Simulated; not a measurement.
**Nudged elastic band of GeH2F4**

System: GeH2F4.
Method: RKS r2SCAN-D4/def2-SVP.

It belongs to a series of runs on one base structure; here: band between the two ends.

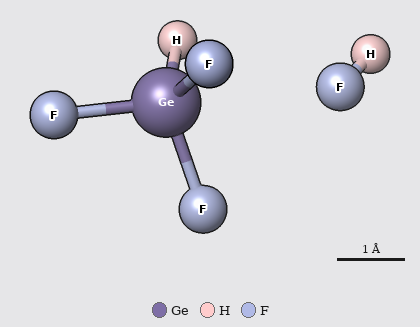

Fig. 1: The starting structure (ball-and-stick view, seen at a tilt). Sticks mark near contacts. Bond lengths as drawn: F–Ge 1.71 to 1.72 Å, F–H 0.93 Å and Ge–H 1.51 Å.

Key numbers

| quantity | value |
| --- | --- |
| outcome | converged |
| highest image above the start | 1.441 eV |
| highest image above the end | 1.614 eV |
| hardware | 4 threads of AMD EPYC (Zen 3), 24 GiB of memory available, shared host |
| wall time | 4.7 min (CPU time 18 min) |
| peak memory | 0.19 GiB |

Whether the highest image is a saddle point, and of what order, was not checked.

Input file
```yaml
crystal:
  periodic: [false, false, false]
  atoms:
    - { symbol: Ge, position_ang: [0.275264, 0.0, -0.017219] }
    - { symbol: H, position_ang: [0.519687, 0.0, 1.477043] }
    - { symbol: F, position_ang: [1.793798, 0.0, -0.830645] }
    - { symbol: F, position_ang: [-0.519623, 1.394073, -0.621979] }
    - { symbol: F, position_ang: [-0.519623, -1.394073, -0.621978] }
    - { symbol: F, position_ang: [-2.109104, 0.0, 1.158561] }
    - { symbol: H, position_ang: [-2.326697, 0.0, 2.059717] }
basis:
  gaussian: { orbitals: def2-SVP }
hamiltonian:
  xc: r2scan
  dispersion: d4
neb:
  order_check: false
  images: 5
  f_tol: 0.05
  max_iterations: 60
  optimiser: fire
  climbing: true
  final_atoms:
    - { symbol: Ge, position_ang: [-0.42766648, -0.00113646, -0.63967497] }
    - { symbol: H, position_ang: [0.00619327, 0.003129, 2.90781653] }
    - { symbol: F, position_ang: [0.97751998, -0.00223118, 0.32051069] }
    - { symbol: F, position_ang: [-0.43685001, 1.39006948, -1.61841381] }
    - { symbol: F, position_ang: [-0.43554586, -1.38884789, -1.62339532] }
    - { symbol: F, position_ang: [-1.81782049, -0.00359074, 0.34308237] }
    - { symbol: H, position_ang: [-0.75212841, 0.0026078, 2.91357451] }
  initial_path:
    images:
      - { positions_ang: [[0.275264, 0.0, -0.017219], [0.519687, 0.0, 1.477043], [1.793798, 0.0, -0.830645], [-0.519623, 1.394073, -0.621979], [-0.519623, -1.394073, -0.621978], [-2.109104, 0.0, 1.158561], [-2.326697, 0.0, 2.059717]] }
      - { positions_ang: [[0.18544332, -1.0e-08, -0.00930116], [0.33842574, 7.0e-08, 1.62012842], [1.72873487, -1.0e-08, -0.72971898], [-0.6052811, 1.38634862, -0.60306881], [-0.60528106, -1.38634871, -0.60306802], [-2.03366582, -1.0e-08, 0.97277032], [-1.89467396, 5.0e-08, 1.95575823]] }
      - { positions_ang: [[0.09562264, -2.0e-08, -0.00138331], [0.15716448, 1.5e-07, 1.76321385], [1.66367175, -3.0e-08, -0.62879297], [-0.69093919, 1.37862424, -0.58415862], [-0.69093912, -1.37862443, -0.58415804], [-1.95822765, -2.0e-08, 0.78697963], [-1.46265091, 1.1e-07, 1.85179946]] }
      - { positions_ang: [[0.00580196, -3.0e-08, 0.00653453], [-0.02409677, 2.2e-07, 1.90629927], [1.59860862, -4.0e-08, -0.52786695], [-0.77659729, 1.37089986, -0.56524843], [-0.77659718, -1.37090014, -0.56524806], [-1.88278947, -3.0e-08, 0.60118895], [-1.03062787, 1.6e-07, 1.7478407]] }
      - { positions_ang: [[-0.13868752, -0.00037884, -0.20886864], [-0.01400009, 0.00104315, 2.24013836], [1.39157908, -0.00074376, -0.24507441], [-0.6633482, 1.37728973, -0.91630356], [-0.66291341, -1.37688273, -0.91796381], [-1.86113315, -0.00119693, 0.51515342], [-0.93779472, 0.00086937, 2.13641863]] }
      - { positions_ang: [[-0.283177, -0.00075765, -0.4242718], [-0.00390341, 0.00208607, 2.57397744], [1.18454953, -0.00148747, 0.03771814], [-0.55009911, 1.38367961, -1.26735868], [-0.54922963, -1.38286531, -1.27067957], [-1.83947682, -0.00239384, 0.4291179], [-0.84496156, 0.00173859, 2.52499657]] }
      - { positions_ang: [[-0.42766648, -0.00113646, -0.63967497], [0.00619327, 0.003129, 2.90781653], [0.97751998, -0.00223118, 0.32051069], [-0.43685001, 1.39006948, -1.61841381], [-0.43554586, -1.38884789, -1.62339532], [-1.81782049, -0.00359074, 0.34308237], [-0.75212841, 0.0026078, 2.91357451]] }
```

Launch command:
```bash
dft run input.yaml --threads 4 --pin off --max-ram 5120MiB --backend cpu --events-out ev --progress --plain --runs-dir out
```

Output
```
Engine: dft, x86_64-unknown-linux-gnu
Functional definition: r2SCAN
  parameter k0 = 0.174
  parameter k1 = 0.065
  parameter a1 = 4.9479
  exchange = r2scan_x(k0 = k0, k1 = k1, a1 = a1)
  correlation = r2scan_c
1059 factors; their error is unknown
mean field evaluation 1: about -67395.3093 eV, gradient 6.1e1 eV
mean field evaluation 2: about -67381.9544 eV, gradient 1.1e2 eV
mean field evaluation 4: about -67400.6971 eV, gradient 3.5e0 eV
mean field evaluation 8: about -67400.6499 eV, gradient 3.6e-2 eV
mean field -67400.64993566 eV, -2476.9281993340 hartree, gradient 7.2e-5 eV, S^2 0.000000; 0 other end points of the search recorded, 0 dependent functions left out
the calculation of the forces begins
reference -67400.64994413 eV, -2476.9281996454 hartree; 35, 35 occupied and 63, 63 virtual orbitals, 1059 factors
1059 factors; their error is unknown
mean field evaluation 16: about -67395.3202 eV, gradient 6.1e1 eV
mean field -67400.82254855 eV, -2476.9345427409 hartree, gradient 3.8e-5 eV, S^2 0.000000; 0 other end points of the search recorded, 0 dependent functions left out
[... from here on the field's lines of each further geometry are left out, up to the last ...]
NEB iter   1: max|band force component| = 1.181e1 eV/Å  barrier→ = 3.4053 eV  barrier← = 3.5782 eV  Δτ_max = 0.1743 Å  (190 SCF iters)
NEB iter   2: max|band force component| = 4.526e0 eV/Å  barrier→ = 2.6889 eV  barrier← = 2.8618 eV  Δτ_max = 0.0163 Å  (161 SCF iters)
NEB iter   3: max|band force component| = 3.092e0 eV/Å  barrier→ = 2.5912 eV  barrier← = 2.7641 eV  Δτ_max = 0.0272 Å  (150 SCF iters)
NEB iter   4: max|band force component| = 2.573e0 eV/Å  barrier→ = 2.4158 eV  barrier← = 2.5886 eV  Δτ_max = 0.0319 Å  (149 SCF iters)
NEB iter   5: max|band force component| = 2.134e0 eV/Å  barrier→ = 2.1948 eV  barrier← = 2.3677 eV  Δτ_max = 0.0077 Å  (145 SCF iters)
NEB iter   6: max|band force component| = 2.032e0 eV/Å  barrier→ = 2.1468 eV  barrier← = 2.3197 eV  Δτ_max = 0.0151 Å  (152 SCF iters)
NEB iter   7: max|band force component| = 1.835e0 eV/Å  barrier→ = 2.0593 eV  barrier← = 2.2322 eV  Δτ_max = 0.0218 Å  (148 SCF iters)
NEB iter   8: max|band force component| = 1.556e0 eV/Å  barrier→ = 1.9472 eV  barrier← = 2.1201 eV  Δτ_max = 0.0273 Å  (147 SCF iters)
NEB iter   9: max|band force component| = 1.213e0 eV/Å  barrier→ = 1.8303 eV  barrier← = 2.0032 eV  Δτ_max = 0.0311 Å  (147 SCF iters)
NEB iter  10: max|band force component| = 1.073e0 eV/Å  barrier→ = 1.7282 eV  barrier← = 1.9010 eV  Δτ_max = 0.0328 Å  (146 SCF iters)
NEB iter  11: max|band force component| = 8.098e-1 eV/Å  barrier→ = 1.6535 eV  barrier← = 1.8264 eV  Δτ_max = 0.0372 Å  (144 SCF iters)
NEB iter  12: max|band force component| = 6.116e-1 eV/Å  barrier→ = 1.6056 eV  barrier← = 1.7785 eV  Δτ_max = 0.0429 Å  (145 SCF iters)
NEB iter  13: max|band force component| = 9.878e-1 eV/Å  barrier→ = 1.5835 eV  barrier← = 1.7563 eV  Δτ_max = 0.0466 Å  (140 SCF iters)
NEB iter  14: max|band force component| = 6.458e-1 eV/Å  barrier→ = 1.5750 eV  barrier← = 1.7479 eV  Δτ_max = 0.0489 Å  (140 SCF iters)
NEB iter  15: max|band force component| = 7.550e-1 eV/Å  barrier→ = 1.5640 eV  barrier← = 1.7368 eV  Δτ_max = 0.0061 Å  (138 SCF iters)
NEB iter  16: max|band force component| = 7.088e-1 eV/Å  barrier→ = 1.5473 eV  barrier← = 1.7202 eV  Δτ_max = 0.0118 Å  (148 SCF iters)
NEB iter  17: max|band force component| = 6.195e-1 eV/Å  barrier→ = 1.5189 eV  barrier← = 1.6918 eV  Δτ_max = 0.0048 Å  (146 SCF iters)
NEB iter  18: max|band force component| = 5.845e-1 eV/Å  barrier→ = 1.5085 eV  barrier← = 1.6814 eV  Δτ_max = 0.0094 Å  (143 SCF iters)
NEB iter  19: max|band force component| = 5.164e-1 eV/Å  barrier→ = 1.4904 eV  barrier← = 1.6633 eV  Δτ_max = 0.0133 Å  (148 SCF iters)
NEB iter  20: max|band force component| = 4.921e-1 eV/Å  barrier→ = 1.4687 eV  barrier← = 1.6416 eV  CI = image 3  Δτ_max = 0.0154 Å  (142 SCF iters)
NEB iter  21: max|band force component| = 4.525e-1 eV/Å  barrier→ = 1.4513 eV  barrier← = 1.6242 eV  CI = image 3  Δτ_max = 0.0191 Å  (144 SCF iters)
NEB iter  22: max|band force component| = 4.152e-1 eV/Å  barrier→ = 1.4446 eV  barrier← = 1.6175 eV  CI = image 3  Δτ_max = 0.0224 Å  (144 SCF iters)
NEB iter  23: max|band force component| = 4.248e-1 eV/Å  barrier→ = 1.4510 eV  barrier← = 1.6239 eV  CI = image 3  Δτ_max = 0.0277 Å  (144 SCF iters)
NEB iter  24: max|band force component| = 4.998e-1 eV/Å  barrier→ = 1.4676 eV  barrier← = 1.6404 eV  CI = image 3  Δτ_max = 0.0323 Å  (143 SCF iters)
NEB iter  25: max|band force component| = 5.675e-1 eV/Å  barrier→ = 1.4815 eV  barrier← = 1.6544 eV  CI = image 3  Δτ_max = 0.0356 Å  (142 SCF iters)
NEB iter  26: max|band force component| = 4.735e-1 eV/Å  barrier→ = 1.4729 eV  barrier← = 1.6458 eV  CI = image 3  Δτ_max = 0.0073 Å  (140 SCF iters)
NEB iter  27: max|band force component| = 4.143e-1 eV/Å  barrier→ = 1.4618 eV  barrier← = 1.6347 eV  CI = image 3  Δτ_max = 0.0058 Å  (131 SCF iters)
NEB iter  28: max|band force component| = 3.619e-1 eV/Å  barrier→ = 1.4549 eV  barrier← = 1.6278 eV  CI = image 3  Δτ_max = 0.0106 Å  (123 SCF iters)
NEB iter  29: max|band force component| = 2.639e-1 eV/Å  barrier→ = 1.4467 eV  barrier← = 1.6196 eV  CI = image 3  Δτ_max = 0.0142 Å  (132 SCF iters)
NEB iter  30: max|band force component| = 2.131e-1 eV/Å  barrier→ = 1.4440 eV  barrier← = 1.6169 eV  CI = image 3  Δτ_max = 0.0154 Å  (137 SCF iters)
NEB iter  31: max|band force component| = 2.804e-1 eV/Å  barrier→ = 1.4482 eV  barrier← = 1.6211 eV  CI = image 3  Δτ_max = 0.0050 Å  (144 SCF iters)
NEB iter  32: max|band force component| = 2.306e-1 eV/Å  barrier→ = 1.4470 eV  barrier← = 1.6199 eV  CI = image 3  Δτ_max = 0.0090 Å  (115 SCF iters)
NEB iter  33: max|band force component| = 1.380e-1 eV/Å  barrier→ = 1.4451 eV  barrier← = 1.6179 eV  CI = image 3  Δτ_max = 0.0113 Å  (120 SCF iters)
NEB iter  34: max|band force component| = 1.091e-1 eV/Å  barrier→ = 1.4432 eV  barrier← = 1.6161 eV  CI = image 3  Δτ_max = 0.0111 Å  (122 SCF iters)
NEB iter  35: max|band force component| = 1.079e-1 eV/Å  barrier→ = 1.4423 eV  barrier← = 1.6152 eV  CI = image 3  Δτ_max = 0.0018 Å  (143 SCF iters)
NEB iter  36: max|band force component| = 1.048e-1 eV/Å  barrier→ = 1.4423 eV  barrier← = 1.6152 eV  CI = image 3  Δτ_max = 0.0036 Å  (105 SCF iters)
NEB iter  37: max|band force component| = 9.987e-2 eV/Å  barrier→ = 1.4423 eV  barrier← = 1.6152 eV  CI = image 3  Δτ_max = 0.0054 Å  (114 SCF iters)
NEB iter  38: max|band force component| = 9.411e-2 eV/Å  barrier→ = 1.4422 eV  barrier← = 1.6150 eV  CI = image 3  Δτ_max = 0.0070 Å  (118 SCF iters)
NEB iter  39: max|band force component| = 8.601e-2 eV/Å  barrier→ = 1.4418 eV  barrier← = 1.6147 eV  CI = image 3  Δτ_max = 0.0084 Å  (127 SCF iters)
NEB iter  40: max|band force component| = 7.347e-2 eV/Å  barrier→ = 1.4414 eV  barrier← = 1.6143 eV  CI = image 3  Δτ_max = 0.0094 Å  (126 SCF iters)
NEB iter  41: max|band force component| = 8.458e-2 eV/Å  barrier→ = 1.4412 eV  barrier← = 1.6141 eV  CI = image 3  Δτ_max = 0.0111 Å  (130 SCF iters)
NEB iter  42: max|band force component| = 8.999e-2 eV/Å  barrier→ = 1.4412 eV  barrier← = 1.6141 eV  CI = image 3  Δτ_max = 0.0127 Å  (127 SCF iters)
NEB iter  43: max|band force component| = 7.588e-2 eV/Å  barrier→ = 1.4413 eV  barrier← = 1.6142 eV  CI = image 3  Δτ_max = 0.0139 Å  (131 SCF iters)
NEB iter  44: max|band force component| = 1.162e-1 eV/Å  barrier→ = 1.4411 eV  barrier← = 1.6140 eV  CI = image 3  Δτ_max = 0.0029 Å  (138 SCF iters)
NEB iter  45: max|band force component| = 1.947e-1 eV/Å  barrier→ = 1.4411 eV  barrier← = 1.6140 eV  CI = image 3  Δτ_max = 0.0012 Å  (104 SCF iters)
NEB iter  46: max|band force component| = 7.189e-2 eV/Å  barrier→ = 1.4411 eV  barrier← = 1.6140 eV  CI = image 3  Δτ_max = 0.0017 Å  (95 SCF iters)
NEB iter  47: max|band force component| = 1.136e-1 eV/Å  barrier→ = 1.4411 eV  barrier← = 1.6140 eV  CI = image 3  Δτ_max = 0.0002 Å  (100 SCF iters)
NEB iter  48: max|band force component| = 9.603e-2 eV/Å  barrier→ = 1.4411 eV  barrier← = 1.6140 eV  CI = image 3  Δτ_max = 0.0003 Å  (85 SCF iters)
NEB iter  49: max|band force component| = 6.424e-2 eV/Å  barrier→ = 1.4411 eV  barrier← = 1.6140 eV  CI = image 3  Δτ_max = 0.0004 Å  (89 SCF iters)
the calculation of the forces begins
reference -67400.71561313 eV, -2476.9306129365 hartree; 35, 35 occupied and 63, 63 virtual orbitals, 1059 factors
1059 factors; their error is unknown
mean field evaluation 1696: about -67378.3068 eV, gradient 1.2e2 eV
mean field -67399.20821435 eV, -2476.8752170531 hartree, gradient 1.0e-5 eV, S^2 0.000000; 1 other end points of the search recorded, 0 dependent functions left out
the calculation of the forces begins
reference -67399.20822219 eV, -2476.8752173412 hartree; 35, 35 occupied and 63, 63 virtual orbitals, 1059 factors
NEB iter  50: max|band force component| = 2.763e-2 eV/Å  barrier→ = 1.4411 eV  barrier← = 1.6140 eV  CI = image 3  Δτ_max = 0.0000 Å  (223 SCF iters)
```

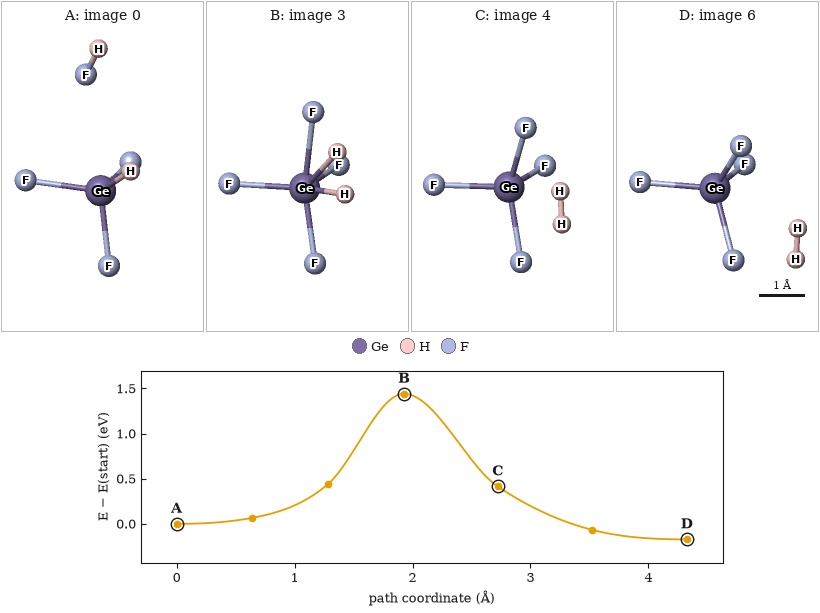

Fig. 2: Images of the last band (counted from 0; ball-and-stick, seen at a tilt) above the energy along the path; the line is a cubic interpolation that uses the forces. The highest image is number 3, 1.441 eV above the start and 1.614 eV above the end (the climbing image); the end lies 0.173 eV below the start. The path is 4.33 Å long. The band converged in 50 iterations.

```
Total energy: -67399.23423948 eV, -2476.8761734590 hartree
Atom 0 at    -0.261551    -0.000043    -0.017290 Å, force    -0.008764     0.000002    -0.001406 eV/Å
Atom 1 at     0.059392     0.000284     1.723276 Å, force    -0.004091    -0.000007    -0.000928 eV/Å
Atom 2 at     1.459836    -0.000158    -0.150617 Å, force    -0.009206     0.000009     0.005002 eV/Å
Atom 3 at    -0.661023     1.454175    -0.819294 Å, force    -0.000478     0.003148     0.004878 eV/Å
Atom 4 at    -0.661034    -1.454046    -0.819690 Å, force    -0.000481    -0.003151     0.004892 eV/Å
Atom 5 at    -1.912744    -0.000292     0.968040 Å, force     0.002445     0.000008    -0.020474 eV/Å
Atom 6 at    -0.909172     0.000080     1.719075 Å, force     0.020575    -0.000008     0.008037 eV/Å
Dipole moment:     0.006080     0.000029     0.493093 e Å
this run last wrote the band of iteration 50 to [file]
```

The last band as extended XYZ (Å, eV, eV/Å)
```
7
Properties=species:S:1:pos:R:3:forces:R:3 image=0 energy=-67400.67532
Ge    0.2753    0.0000   -0.0172    0.0094   0.0000   0.0128
H     0.5197    0.0000    1.4770   -0.0074   0.0000  -0.0130
F     1.7938    0.0000   -0.8306   -0.0027   0.0000  -0.0024
F    -0.5196    1.3941   -0.6220    0.0004  -0.0010   0.0007
F    -0.5196   -1.3941   -0.6220    0.0004   0.0010   0.0007
F    -2.1091    0.0000    1.1586   -0.0053   0.0000   0.0282
H    -2.3267    0.0000    2.0597    0.0052   0.0000  -0.0270
7
Properties=species:S:1:pos:R:3:forces:R:3 image=1 energy=-67400.60908
Ge    0.1474    0.0000    0.0033    0.0675   0.0000  -0.0120
H     0.2906    0.0000    1.5146    0.0503  -0.0001  -0.0259
F     1.7500    0.0000   -0.6233    0.0448   0.0000  -0.0973
F    -0.5729    1.3973   -0.6809    0.0281  -0.0047   0.0150
F    -0.5729   -1.3972   -0.6810    0.0281   0.0047   0.0150
F    -2.1230   -0.0001    1.0998   -0.0403   0.0000  -0.0020
H    -1.8055    0.0001    1.9711   -0.1785   0.0000   0.1071
7
Properties=species:S:1:pos:R:3:forces:R:3 image=2 energy=-67400.23603
Ge   -0.0209    0.0000    0.0170    0.4431   0.0001   0.0667
H     0.1456    0.0002    1.5639    0.1591  -0.0002  -0.2999
F     1.6486   -0.0001   -0.3685    0.3483   0.0001  -0.3936
F    -0.6427    1.4030   -0.7493    0.0307  -0.1014   0.1220
F    -0.6427   -1.4029   -0.7494    0.0307   0.1014   0.1223
F    -2.0334   -0.0002    1.1214   -0.2174   0.0001   0.2936
H    -1.3408    0.0000    1.7684   -0.7946  -0.0001   0.0889
7
Properties=species:S:1:pos:R:3:forces:R:3 image=3 energy=-67399.23423
Ge   -0.2616    0.0000   -0.0173   -0.0088   0.0000  -0.0014
H     0.0594    0.0003    1.7233   -0.0041   0.0000  -0.0009
F     1.4598   -0.0002   -0.1506   -0.0092   0.0000   0.0050
F    -0.6610    1.4542   -0.8193   -0.0005   0.0031   0.0049
F    -0.6610   -1.4540   -0.8197   -0.0005  -0.0032   0.0049
F    -1.9127   -0.0003    0.9680    0.0024   0.0000  -0.0205
H    -0.9092    0.0001    1.7191    0.0206   0.0000   0.0080
7
Properties=species:S:1:pos:R:3:forces:R:3 image=4 energy=-67400.26138
Ge   -0.4307   -0.0002   -0.2080   -0.2214  -0.0002  -0.2435
H     0.0740    0.0006    2.0402    0.1175   0.0003   0.3606
F     1.2471   -0.0002    0.1739   -0.2805  -0.0002   0.2314
F    -0.5740    1.4784   -1.0410    0.0099   0.0271  -0.2521
F    -0.5736   -1.4781   -1.0420    0.0100  -0.0271  -0.2526
F    -1.9391   -0.0008    0.6424    0.0154  -0.0003  -0.2687
H    -0.6901    0.0004    2.0379    0.3492   0.0004   0.4249
7
Properties=species:S:1:pos:R:3:forces:R:3 image=5 energy=-67400.74224
Ge   -0.4387   -0.0006   -0.4354   -0.0217  -0.0001  -0.0956
H     0.0423    0.0017    2.4665    0.0330   0.0003   0.1537
F     1.0793   -0.0010    0.3392   -0.0857  -0.0003   0.0450
F    -0.5063    1.4251   -1.3603    0.0052  -0.0229  -0.1336
F    -0.5054   -1.4244   -1.3633    0.0053   0.0230  -0.1340
F    -1.8447   -0.0022    0.5296    0.0297  -0.0003  -0.0273
H    -0.7129    0.0013    2.4272    0.0342   0.0003   0.1918
7
Properties=species:S:1:pos:R:3:forces:R:3 image=6 energy=-67400.84820
Ge   -0.4277   -0.0011   -0.6397   -0.0169  -0.0004   0.0201
H     0.0062    0.0031    2.9078   -0.0135   0.0000   0.0015
F     0.9775   -0.0022    0.3205   -0.0069   0.0000  -0.0119
F    -0.4369    1.3901   -1.6184    0.0015   0.0067   0.0006
F    -0.4355   -1.3888   -1.6234    0.0015  -0.0064   0.0007
F    -1.8178   -0.0036    0.3431    0.0237   0.0000  -0.0153
H    -0.7521    0.0026    2.9136    0.0107   0.0001   0.0043
```
